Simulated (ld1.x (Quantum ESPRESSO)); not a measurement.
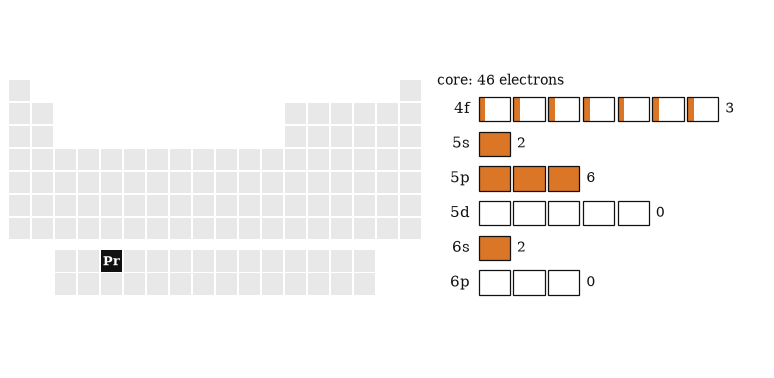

Figure 1. Left, the place of praseodymium in the periodic table; right, the valence shells of the reference configuration: a box for each of the 2l + 1 orbitals, shaded by the share of the shell that is filled, with the electron count at the right.

# Run report: Pr, pseudopotential generation

System: praseodymium (Pr, Z = 59), core [Kr] 4d10, reference valence 4f3 5s2 5p6 5d0 6s2 6p0, valence charge 13.
Method: ultrasoft potential, PBE, scalar-relativistic, made with ld1.x (Quantum ESPRESSO) 7.5.

### The input
```
 &input
   title='Pr', zed=59., rel=1, dft='PBE', iswitch=3,
   config='[Xe] 4f3 5d0 6s2 6p0',
   nld=4, rlderiv=3.75, eminld=-5.0, emaxld=5.0, deld=0.02
 /
 &inputp
   pseudotype=3, tm=.true., lloc=-1, rcloc=1.65,
   nlcc=.false.,
   which_augfun='PSQ', rmatch_augfun_nc=.true.,
   file_pseudopw='Pr.UPF', file_wfcaegen='ae.wfc', file_wfcncgen='nc.wfc', file_beta='beta', file_chi='chi', file_wfcusgen='us.wfc'
 /
8
5S  1  0   2.00   0.00  1.95  2.25  0.0
6S  2  0   2.00   0.00  1.95  2.25  0.0
5P  2  1   6.00   0.00  2.80  3.05  0.0
6P  3  1   0.00   0.00  2.80  3.05  0.0
5D  3  2   0.00   0.00  3.05  3.45  0.0
5D  3  2   0.00   0.60  3.05  3.45  0.0
4F  4  3   3.00   0.00  1.75  1.85  0.0
4F  4  3   0.00   0.25  1.75  1.85  0.0
 &test
   configts(1)='4f3 5s2 5p6 5d0 6s2 6p0'
 /
```

### Input of the test run
```
 &input
   title='Pr', zed=59., rel=1, dft='PBE', iswitch=2,
   config='[Xe] 4f3 5d0 6s2 6p0'
 /
 &test
   file_pseudo='Pr.UPF', nconf=8,
   configts(1)='4f3 5s2 5p6 5d0 6s2 6p0',
   configts(2)='4f3 5s2 5p6 5d0 6s1 6p0',
   configts(3)='4f3 5s2 5p6 5d0 6s0 6p0',
   configts(4)='4f2 5s2 5p6 5d0 6s0 6p0',
   configts(5)='4f3 5s2 5p6 5d0 6s1.5 6p0',
   configts(6)='4f3 5s2 5p6 5d1 6s0 6p0',
   configts(7)='4f3 5s2 5p5 5d0 6s2 6p0',
   configts(8)='4f2 5s2 5p6 5d0 6s2 6p0'
 /
```

Run as:
```bash
ld1.x < Pr.in > Pr.out
```

### Log
```
     Program LD1 v.7.5
     --------------------------- All-electron run ----------------------------

     Pr
     scalar relativistic calculation

     atomic number is 59.00
     dft =PBE   lsd =0 sic =0 latt =0  beta=0.20 tr2=1.0E-14
     Exchange-correlation= PBE
                           (   1   4   3   4   0   0   0)
     mesh =1255 r(mesh) =  99.23220 a.u. xmin = -7.00 dx = 0.01250
     1 Ry =  13.60569312 eV, c = 137.03599908

     n l     nl                  e(Ry)          e(Ha)          e(eV)
     1 0     1S 1( 2.00)     -3073.5350     -1536.7675    -41817.5742
     2 0     2S 1( 2.00)      -494.4535      -247.2267     -6727.3822
     2 1     2P 1( 6.00)      -442.4011      -221.2006     -6019.1736
     3 0     3S 1( 2.00)      -106.6744       -53.3372     -1451.3792
     3 1     3P 1( 6.00)       -90.1906       -45.0953     -1227.1060
     4 0     4S 1( 2.00)       -21.2035       -10.6018      -288.4886
     4 1     4P 1( 6.00)       -15.8194        -7.9097      -215.2338
     3 2     3D 1(10.00)       -67.0594       -33.5297      -912.3895
     5 0     5S 1( 2.00)        -2.8684        -1.4342       -39.0260
     5 1     5P 1( 6.00)        -1.5782        -0.7891       -21.4720
     4 2     4D 1(10.00)        -8.1219        -4.0610      -110.5042
     4 3     4F 1( 3.00)        -0.0919        -0.0459        -1.2501
     5 2     5D 1( 0.00)        -0.1487        -0.0743        -2.0230
     6 0     6S 1( 2.00)        -0.2544        -0.1272        -3.4616
     6 1     6P 1( 0.00)        -0.0915        -0.0457        -1.2446

     final scf error:  9.3E-15 reached in  35 iterations

     Etot =  -18474.668431 Ry,   -9237.334216 Ha, -251360.669226 eV

     Ekin =   19622.613744 Ry,    9811.306872 Ha,  266979.260866 eV
     Encl =  -44822.601616 Ry,  -22411.300808 Ha, -609842.562557 eV
     Eh   =    7156.830563 Ry,    3578.415282 Ha,   97373.640376 eV
     Exc  =    -431.511122 Ry,    -215.755561 Ha,   -5871.007909 eV

     normalization and overlap integrals

     s(1S/1S) =  1.000000  <r> =   0.0241  <r2> =    0.0008  r(max) =   0.0153
     s(2S/2S) =  1.000000  <r> =   0.1031  <r2> =    0.0125  r(max) =   0.0872
     s(2P/2P) =  1.000000  <r> =   0.0905  <r2> =    0.0100  r(max) =   0.0705
     s(3S/3S) =  1.000000  <r> =   0.2723  <r2> =    0.0847  r(max) =   0.2491
     s(3P/3P) =  1.000000  <r> =   0.2704  <r2> =    0.0848  r(max) =   0.2429
     s(4S/4S) =  1.000000  <r> =   0.6225  <r2> =    0.4371  r(max) =   0.5755
     s(4P/4P) =  1.000000  <r> =   0.6594  <r2> =    0.4944  r(max) =   0.6050
     s(3D/3D) =  1.000000  <r> =   0.2475  <r2> =    0.0722  r(max) =   0.2014
     s(5S/5S) =  1.000000  <r> =   1.5077  <r2> =    2.5567  r(max) =   1.3464
     s(5P/5P) =  1.000000  <r> =   1.7670  <r2> =    3.5489  r(max) =   1.5257
     s(4D/4D) =  1.000000  <r> =   0.7272  <r2> =    0.6138  r(max) =   0.6360
     s(4F/4F) =  1.000001  <r> =   1.2101  <r2> =    2.1622  r(max) =   0.6942
     s(5D/5D) =  1.000000  <r> =   3.3279  <r2> =   13.7383  r(max) =   2.2761
     s(6S/6S) =  1.000000  <r> =   4.4989  <r2> =   22.9516  r(max) =   3.8476
     s(6P/6P) =  1.000000  <r> =   6.1811  <r2> =   43.8095  r(max) =   5.1293

     ------------------------ End of All-electron run ------------------------

     --------------------- Generating US pseudopotential ---------------------

      Generating local potential from pseudized AE potential:
      Matching radius rcloc =   1.6500

      Local pseudo, rcloc= 1.645 Estimated cut-off energy=     9.18 Ry
      Wfc-us  5S rcutus= 2.276  Estimated cut-off energy=    10.49 Ry
      Wfc-us  6S rcutus= 2.276  Estimated cut-off energy=    20.72 Ry
      Wfc-us  5P rcutus= 3.072  Estimated cut-off energy=     9.20 Ry
      Wfc-us  6P rcutus= 3.072  Estimated cut-off energy=    17.20 Ry
      Wfc-us  5D rcutus= 3.481  Estimated cut-off energy=     9.43 Ry
      Wfc-us  5D rcutus= 3.481  Estimated cut-off energy=    16.22 Ry
      Wfc-us  4F rcutus= 1.864  Estimated cut-off energy=    45.67 Ry
      Wfc-us  4F rcutus= 1.864  Estimated cut-off energy=    52.58 Ry

     Q pseudized with Bessel functions
     Expected ecutrho=     206.5223 due to l1=  3   l2=  3

     ------------------- End of pseudopotential generation -------------------

     --------------------------- All-electron run ----------------------------

     Pr
     scalar relativistic calculation

     atomic number is 59.00
     dft =PBE   lsd =0 sic =0 latt =0  beta=0.20 tr2=1.0E-14
     Exchange-correlation= PBE
                           (   1   4   3   4   0   0   0)
     mesh =1255 r(mesh) =  99.23220 a.u. xmin = -7.00 dx = 0.01250
     1 Ry =  13.60569312 eV, c = 137.03599908

     n l     nl                  e(Ry)          e(Ha)          e(eV)
     1 0     1S 1( 2.00)     -3073.5350     -1536.7675    -41817.5742
     2 0     2S 1( 2.00)      -494.4535      -247.2267     -6727.3822
     2 1     2P 1( 6.00)      -442.4011      -221.2006     -6019.1736
     3 0     3S 1( 2.00)      -106.6744       -53.3372     -1451.3792
     3 1     3P 1( 6.00)       -90.1906       -45.0953     -1227.1060
     4 0     4S 1( 2.00)       -21.2035       -10.6018      -288.4886
     4 1     4P 1( 6.00)       -15.8194        -7.9097      -215.2338
     3 2     3D 1(10.00)       -67.0594       -33.5297      -912.3895
     5 0     5S 1( 2.00)        -2.8684        -1.4342       -39.0260
     5 1     5P 1( 6.00)        -1.5782        -0.7891       -21.4720
     4 2     4D 1(10.00)        -8.1219        -4.0610      -110.5042
     4 3     4F 1( 3.00)        -0.0919        -0.0459        -1.2501
     5 2     5D 1( 0.00)        -0.1487        -0.0743        -2.0230
     6 0     6S 1( 2.00)        -0.2544        -0.1272        -3.4616
     6 1     6P 1( 0.00)        -0.0915        -0.0457        -1.2446

     final scf error:  9.3E-15 reached in  35 iterations

     Etot =  -18474.668431 Ry,   -9237.334216 Ha, -251360.669226 eV

     Ekin =   19622.613744 Ry,    9811.306872 Ha,  266979.260866 eV
     Encl =  -44822.601616 Ry,  -22411.300808 Ha, -609842.562557 eV
     Eh   =    7156.830563 Ry,    3578.415282 Ha,   97373.640376 eV
     Exc  =    -431.511122 Ry,    -215.755561 Ha,   -5871.007909 eV

     normalization and overlap integrals

     s(1S/1S) =  1.000000  <r> =   0.0241  <r2> =    0.0008  r(max) =   0.0153
     s(2S/2S) =  1.000000  <r> =   0.1031  <r2> =    0.0125  r(max) =   0.0872
     s(2P/2P) =  1.000000  <r> =   0.0905  <r2> =    0.0100  r(max) =   0.0705
     s(3S/3S) =  1.000000  <r> =   0.2723  <r2> =    0.0847  r(max) =   0.2491
     s(3P/3P) =  1.000000  <r> =   0.2704  <r2> =    0.0848  r(max) =   0.2429
     s(4S/4S) =  1.000000  <r> =   0.6225  <r2> =    0.4371  r(max) =   0.5755
     s(4P/4P) =  1.000000  <r> =   0.6594  <r2> =    0.4944  r(max) =   0.6050
     s(3D/3D) =  1.000000  <r> =   0.2475  <r2> =    0.0722  r(max) =   0.2014
     s(5S/5S) =  1.000000  <r> =   1.5077  <r2> =    2.5567  r(max) =   1.3464
     s(5P/5P) =  1.000000  <r> =   1.7670  <r2> =    3.5489  r(max) =   1.5257
     s(4D/4D) =  1.000000  <r> =   0.7272  <r2> =    0.6138  r(max) =   0.6360
     s(4F/4F) =  1.000001  <r> =   1.2101  <r2> =    2.1622  r(max) =   0.6942
     s(5D/5D) =  1.000000  <r> =   3.3279  <r2> =   13.7383  r(max) =   2.2761
     s(6S/6S) =  1.000000  <r> =   4.4989  <r2> =   22.9516  r(max) =   3.8476
     s(6P/6P) =  1.000000  <r> =   6.1811  <r2> =   43.8095  r(max) =   5.1293

     ------------------------ End of All-electron run ------------------------

     Computing logarithmic derivative in   3.72934
     Computing logarithmic derivative in   3.72934
     Computing the partial wave expansion
     R is outside the sphere for l=    0 j= 0.00
     R is outside the sphere for l=    0 j= 0.00
     R is outside the sphere for l=    1 j= 0.00
     R is outside the sphere for l=    1 j= 0.00
     R is outside the sphere for l=    2 j= 0.00
     R is outside the sphere for l=    2 j= 0.00
     R is outside the sphere for l=    3 j= 0.00
     R is outside the sphere for l=    3 j= 0.00

     ---------------------- Testing the pseudopotential ----------------------

     Pr
     scalar relativistic calculation

     atomic number is 59.00   valence charge is 13.00
     dft =PBE   lsd =0 sic =0 latt =0  beta=0.20 tr2=1.0E-14
     mesh =1255 r(mesh) =  99.23220 xmin = -7.00 dx = 0.01250

     n l     nl             e AE (Ry)        e PS (Ry)    De AE-PS (Ry)
     4 3     4F   1( 3.00)       -0.09188       -0.09208        0.00019
     1 0     5S   1( 2.00)       -2.86836       -2.86840        0.00004
     2 1     5P   1( 6.00)       -1.57816       -1.57823        0.00007
     3 2     5D   1( 0.00)       -0.14869       -0.14873        0.00004
     2 0     6S   1( 2.00)       -0.25442       -0.25439       -0.00003
     3 1     6P   1( 0.00)       -0.09148       -0.09148        0.00000

     eps = 3.8E-16  iter = 14

     Etot =  -18474.668431 Ry,   -9237.334216 Ha, -251360.669226 eV
     Etotps =   -96.768758 Ry,     -48.384379 Ha,   -1316.606027 eV

     Ekin =      21.412125 Ry,      10.706062 Ha,     291.326797 eV
     Encl =    -231.636923 Ry,    -115.818462 Ha,   -3151.580897 eV
     Ehrt =      84.405337 Ry,      42.202669 Ha,    1148.393116 eV
     Ecxc =     -12.046482 Ry,      -6.023241 Ha,    -163.900735 eV
     Epseu=      41.097185 Ry,      20.548593 Ha,     559.155690 eV

     ---------------------- End of pseudopotential test ----------------------
```

### Output of the test run (extracts)
```
     ---------------------- Testing the pseudopotential ----------------------

     Pr
     scalar relativistic calculation

     atomic number is 59.00   valence charge is 13.00
     dft =PBE   lsd =0 sic =0 latt =0  beta=0.20 tr2=1.0E-14
     mesh =1255 r(mesh) =  99.23220 xmin = -7.00 dx = 0.01250

     n l     nl             e AE (Ry)        e PS (Ry)    De AE-PS (Ry)
     4 3     4F   1( 3.00)       -0.09188       -0.09208        0.00019
     1 0     5S   1( 2.00)       -2.86836       -2.86840        0.00004
     2 1     5P   1( 6.00)       -1.57816       -1.57823        0.00007
     3 2     5D   1( 0.00)       -0.14869       -0.14873        0.00004
     2 0     6S   1( 2.00)       -0.25442       -0.25439       -0.00003
     3 1     6P   1( 0.00)       -0.09148       -0.09148        0.00000

     eps = 4.5E-16  iter = 14

     Etot =  -18474.668431 Ry,   -9237.334216 Ha, -251360.669226 eV
     Etotps =   -96.768758 Ry,     -48.384379 Ha,   -1316.606027 eV

     Ekin =      21.412125 Ry,      10.706062 Ha,     291.326797 eV
     Encl =    -231.636923 Ry,    -115.818462 Ha,   -3151.580897 eV
     Ehrt =      84.405337 Ry,      42.202669 Ha,    1148.393116 eV
     Ecxc =     -12.046482 Ry,      -6.023241 Ha,    -163.900735 eV
     Epseu=      41.097185 Ry,      20.548593 Ha,     559.155691 eV

     ---------------------- End of pseudopotential test ----------------------
```

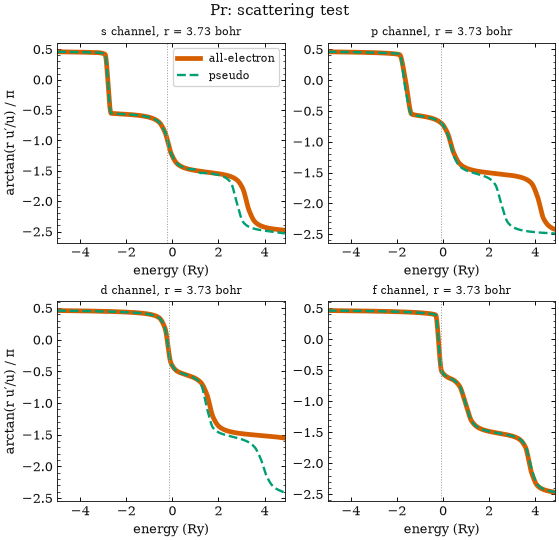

Figure 2. Unwrapped phase arctan(r u′/u) in units of π against energy, all-electron (solid) and pseudo (dashed); the pseudo phase is matched to the all-electron one at the reference energy. Here u = r R(r). A near-vertical step is a level narrower than the spacing of the points behind the curves. The dotted line marks the reference energy of the channel.

- First channel to depart above its reference energy: the p channel: its phase error passes 0.05 rad 0.3 Ry above its reference energy, against 1.2 Ry for s.
- Range over which the phases agree within 0.05 rad: s: up to about 1.0 Ry; p: between about -1.6 and 0.2 Ry; d: up to about 1.2 Ry; f: up to about 3.5 Ry. The potential isn't sound: its overlap operator has a negative eigenvalue, -0.4. The s, p and d channels couldn't be tested for ghost states or cutoffs, since the overlap operator isn't positive definite there.

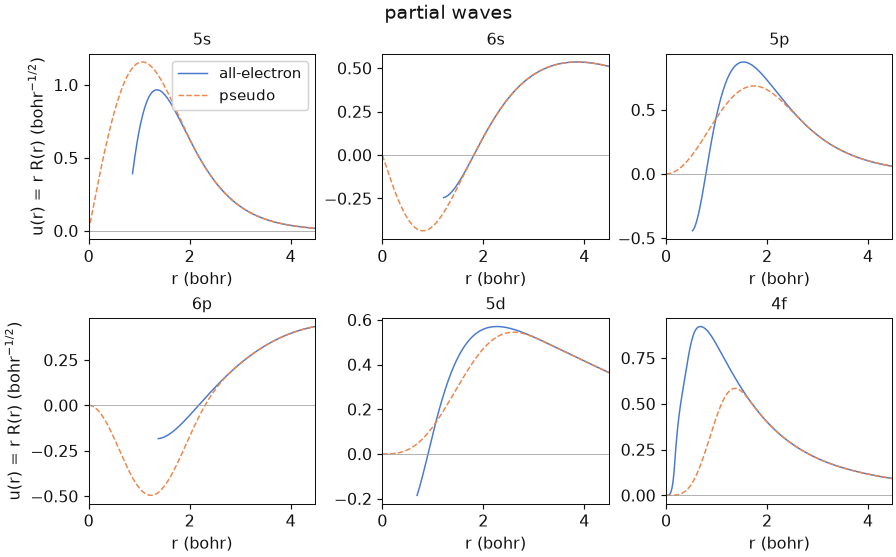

Figure 3. Pseudo-waves (dashed) against the all-electron radial functions (solid). The innermost oscillations of some all-electron curves aren't drawn. Reference configuration 4f3 5s2 5p6 5d0 6s2 6p0.

- Matching radii: 5s at 2.25 bohr; 6s at 2.25 bohr; 5p at 3.05 bohr; 6p at 3.05 bohr; 5d at 3.45 bohr; 4f at 1.85 bohr. The curves merge smoothly, so the plot gives these only roughly.
- Nodes of the pseudo-waves: 5s has no node; 6s has a node at about 1.8 bohr; 5p has no node; 6p has a node at about 2.3 bohr; 5d has no node; 4f has no node. A node in 6s and 6p is allowed, since a lower shell of the same l is also in the valence.

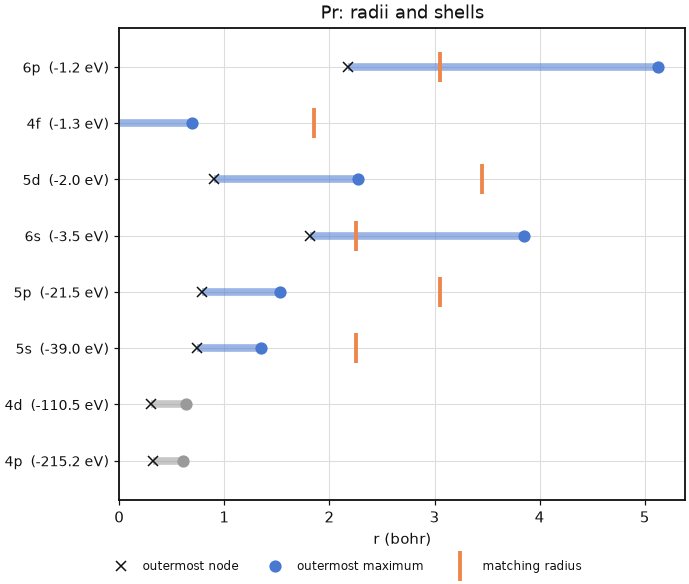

Figure 4. Outer shells of the all-electron reference atom: each bar runs from the outermost node (or the nucleus) to the outermost maximum of u(r); the tick is the radius chosen for the pseudo-wave. Shells without a tick have no pseudo-wave of their own. Levels, nodes and maxima are from ld1.x, scalar-relativistic.

- Radii against the shells: 5s: 2.25 bohr, outside the maximum; 5p: 3.05 bohr, outside the maximum; 6s: 2.25 bohr, between node and maximum; 5d: 3.45 bohr, outside the maximum; 4f: 1.85 bohr, outside the maximum; 6p: 3.05 bohr, between node and maximum.

### Summary

- outcome: generated, but the overlap operator is not positive, so unusable
- configuration tests: test run stopped at test 1 of 7 (negative rho)
- lowest eigenvalue of the overlap operator S in a Bessel basis (separate test): -0.4 (p channel); it is negative, so in a basis up to 400 Ry S is not positive definite
- density cutoff estimated by the generator: 207 Ry
- range over which the phases arctan(r u′/u) at the test radius agree within 0.05 rad (a looser test near the poles than one of phase shifts): s: up to about 1.0 Ry; p: between about -1.6 and 0.2 Ry; d: up to about 1.2 Ry; f: up to about 3.5 Ry
- hardware: 1 CPU thread, shared host
- wall time: 1.4 s

### Notes

The scattering phases part by more than π/2 and stay apart in d from about 4.0 Ry: a level there is either far displaced or one that only the pseudo-atom has. The s, p and d channels couldn't be tested for ghost states or cutoffs, since the overlap operator isn't positive definite there.
